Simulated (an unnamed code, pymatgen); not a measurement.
**Sc3BRu: calculated diffraction lines**

Space group Pm-3m (no. 221), a = 4.5315 Å.

| site | atom | x | y | z |
| --- | --- | --- | --- | --- |
| 1a | Ru | 0 | 0 | 0 |
| 3c | Sc | 1/2 | 1/2 | 0 |
| 1b | B | 1/2 | 1/2 | 1/2 |

A made-up structure: cell and coordinates come from a PBE relaxation of a made-up starting structure.

Give the powder pattern for Cu Kα (mean) X-rays, λ = 1.54184 Å, 2θ from 0° to 130° (lines of intensity 1 or more; isotropic B of 1.06 Å² (Ru), 1.71 Å² (Sc) and 2.22 Å² (B)).

```tsv
2θ (°)	d (Å)	I	hkl
19.590	4.5315	14.5	100
27.843	3.2042	23.6	110
34.275	2.6162	100.0	111
39.785	2.2657	53.4	200
44.719	2.0265	7.7	210
49.256	1.8500	8.9	211
57.526	1.6021	29.2	220
61.378	1.5105	3.8	221, 300
65.093	1.4330	3.6	310
68.700	1.3663	26.9	311
72.220	1.3081	8.2	222
75.671	1.2568	1.6	320
79.071	1.2111	3.9	321
85.766	1.1329	3.4	400
89.087	1.0990	2.1	322, 410
92.404	1.0681	2.0	411, 330
95.729	1.0396	8.9	331
99.074	1.0133	9.2	420
102.451	0.9888	1.7	421
105.872	0.9661	1.1	332
112.908	0.9250	7.7	422
116.561	0.9063	1.0	430, 500
120.333	0.8887	3.3	431, 510
124.258	0.8721	9.4	511, 333
```

The strongest lines are 111 at 34.27°, 200 at 39.78° and 220 at 57.53°. These are simulated lines (pymatgen; kinematic powder X-ray diffraction, neutral independent atoms without anomalous dispersion, Lorentz-polarisation factor of an unpolarised beam without monochromator).

Intensity goes as |F|² × multiplicity × Lorentz-polarisation factor, with F = Σ f exp(−B s²) × Σ exp 2πi(hx + ky + lz) over the elements, s = sin θ/λ (f in electrons):

| hkl | s (Å⁻¹) | Ru: f·T × phase sum | Sc: f·T × phase sum | B: f·T × phase sum | abs F | m | LP | I |
| --- | --- | --- | --- | --- | --- | --- | --- | --- |
| 111 | 0.191 | 34.11 × (1.00) | 14.46 × (3.00) | 2.58 × (-1.00) | 74.9 | 8 | 20.3 | 100.0 |
| 320 | 0.398 | 22.05 × (1.00) | 7.91 × (-1.00) | 1.19 × (-1.00) | 13.0 | 24 | 3.6 | 1.6 |
| 200 | 0.221 | 32.18 × (1.00) | 13.35 × (3.00) | 2.24 × (1.00) | 74.5 | 6 | 14.6 | 53.4 |

For 111, |F| is 94 % of what all atoms in phase would give; for 320 it is 28 %.

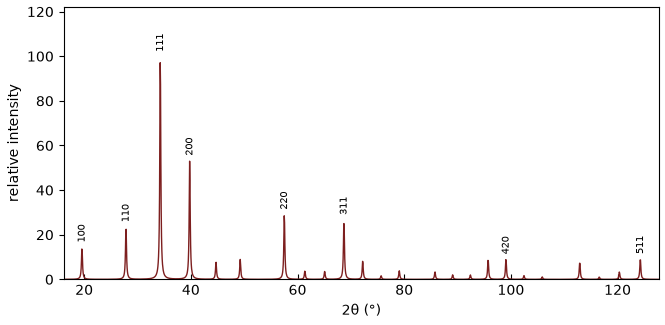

The lines, drawn with a common width; the strongest carry their indices.

Give the powder pattern for neutrons of λ = 1.594 Å (absorption by B left out), 2θ from 5° to 120° (lines of intensity 2 or more; no thermal factor).

```csv
2θ (°),d (Å),I,hkl
20.260,4.5315,14.2,100
35.472,2.6162,87.5,111
41.190,2.2657,81.3,200
46.318,2.0265,12.2,210
59.665,1.6021,87.8,220
63.693,1.5105,9.2,"221, 300"
71.371,1.3663,83.9,311
75.074,1.3081,42.7,222
78.714,1.2568,5.6,320
89.421,1.1329,26.8,400
92.967,1.0990,9.6,"410, 322"
100.108,1.0396,61.5,331
103.731,1.0133,98.6,420
107.412,0.9888,9.0,421
119.002,0.9250,100.0,422
```

The strongest lines are 422 at 119.00°, 420 at 103.73° and 220 at 59.66°. Calculated with pymatgen: kinematic powder neutron diffraction, constant wavelength, bound coherent scattering lengths of natural elements, Lorentz factor 1/(sin² θ cos θ), nuclear scattering alone.

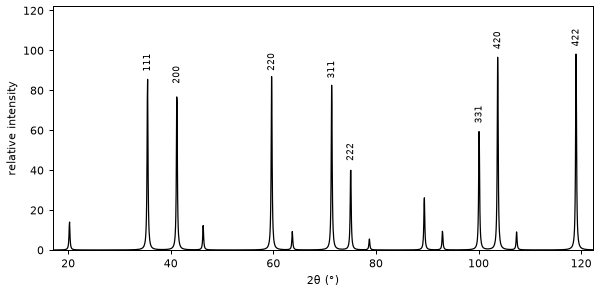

The lines, drawn with a common width; the strongest carry their indices.

Scattering powers: Ru Z = 44, b = 7.03 fm, Sc Z = 21, b = 12.29 fm and B Z = 5, b = 5.3 fm.

Natural B absorbs thermal neutrons strongly, which the calculation leaves out; a real measurement needs a thin or isotope-enriched sample.

Measured cost of the runs behind these results (Sc3BRu), all on 4 threads of Arm Neoverse V2, shared host:

| program | run | level | atoms | k-mesh | cutoff | wall time |
| --- | --- | --- | --- | --- | --- | --- |
| pymatgen | X-ray powder pattern | – | – | – | – | 1.3 s |
| pymatgen | neutron powder pattern | – | – | – | – | 1 s |
| unnamed code | cell relaxation | PBE | 5 | 6×6×6 | 420 eV | 3.7 s |

[Logs are printed without paths, hosts, clocks, repeated set-up lines and the standing remarks that a program may print on its own settings, such as how far it seeks lower states.]

[A formula made up here can match a known compound.]
